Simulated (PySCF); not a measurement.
## Atomic calculation for Dy²⁺

Dy²⁺, configuration 1s2 2s2 2p6 3s2 3p6 3d10 4s2 4p6 4d10 4f9 5s2 5p6 6p1, multiplicity 7. Computed at this level: unrestricted LDA, x2c-TZVPPall, spin-free X2C-1e, Gaussian nucleus (PySCF).

**Input**
```python
from pyscf import gto, scf, dft, mp, cc
import basis_set_exchange as bse
mol = gto.M(atom="Dy 0 0 0", charge=2, spin=6, symmetry="D2h",
            basis=gto.basis.parse(bse.get_basis("x2c-TZVPPall", elements=["Dy"], fmt="nwchem")),
            nucmod="G")
mf = dft.UKS(mol, xc="LDA,VWN").sfx2c1e()
mf.irrep_nelec = {'Ag': (9, 9), 'B1g': (2, 2), 'B2g': (2, 2), 'B3g': (2, 2), 'Au': (1, 0), 'B1u': (7, 4), 'B2u': (6, 6), 'B3u': (6, 4)}
mf.kernel()
```

The script is an equivalent of what the driver set up; the driver started from orbitals of its own, so the log can be shorter than this script's would be, and it computed the properties (radii, ⟨L²⟩, response) afterwards. It held the occupations shell by shell, which the script's counts by irreducible representation don't always enforce.

**Log (extracts)**
```
damping factor = 0
level_shift factor = 0
DIIS = <class 'pyscf.scf.diis.CDIIS'>
diis_start_cycle = 1
diis_space = 10
diis_damp = 0
SCF conv_tol = 1e-09
SCF conv_tol_grad = None
number electrons alpha = 35  beta = 29
XC functionals = LDA,VWN
    P. A. M. Dirac.,  Math. Proc. Cambridge Philos. Soc. 26, 376 (1930)
    F. Bloch.,  Z. Phys. 57, 545 (1929)
    S. H. Vosko, L. Wilk, and M. Nusair.,  Can. J. Phys. 58, 1200 (1980)
cycle= 1 E= -12147.1380364568  delta_E= -0.032  |g|= 0.428  |ddm|= 0.412
cycle= 2 E= -12147.1037754049  delta_E= 0.0343  |g|= 0.763  |ddm|= 0.412
cycle= 3 E= -12147.1552824566  delta_E= -0.0515  |g|= 0.0157  |ddm|= 0.258
cycle= 4 E= -12147.1553144902  delta_E= -3.2e-05  |g|= 0.00186  |ddm|= 0.00967
cycle= 5 E= -12147.1553149589  delta_E= -4.69e-07  |g|= 0.000171  |ddm|= 0.00137
cycle= 6 E= -12147.1553149638  delta_E= -4.97e-09  |g|= 1.17e-05  |ddm|= 0.00015
cycle= 7 E= -12147.1553149638  delta_E= -2e-11  |g|= 6.49e-07  |ddm|= 5.18e-06
converged SCF energy = -12147.1553149638  <S^2> = 12.002297  2S+1 = 7.0006564
```

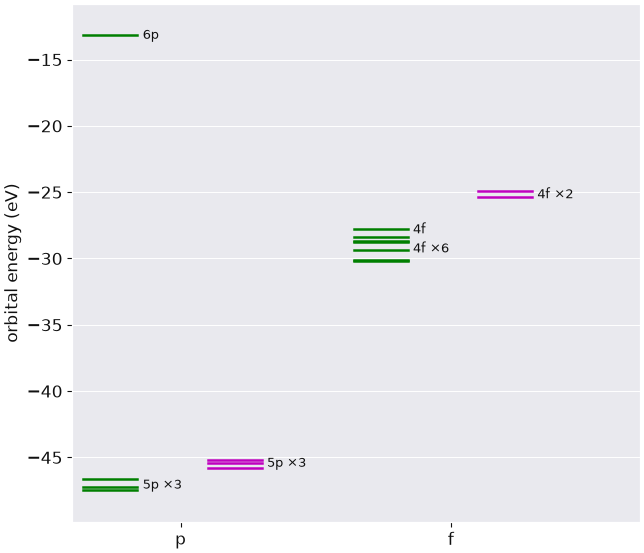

Fig. 1: Orbital energies of the mean field, from the top down to −47.5 eV, by angular momentum, α spin at the left of each column and β at the right; ×n counts the orbitals under one label. Empty levels that the record names by l alone aren't drawn. The highest filled orbital is 6p α at −13.2 eV, the lowest empty one f β at −25.9 eV.

**Key numbers**

```tsv
quantity	value
outcome	converged
total energy	−12147.1553 hartree
⟨S²⟩	12.002
⟨L²⟩	26.01
SCF iterations	7
hardware	1 CPU thread, shared host
CPU time	3.5 s (integrals apart)
```

**Notes**

The driver held the occupations shell by shell, and empty d and s levels lie below the filled 6p. This is not the ground configuration of the species. ⟨L²⟩ departs from that of the intended term, so the determinant mixes terms.
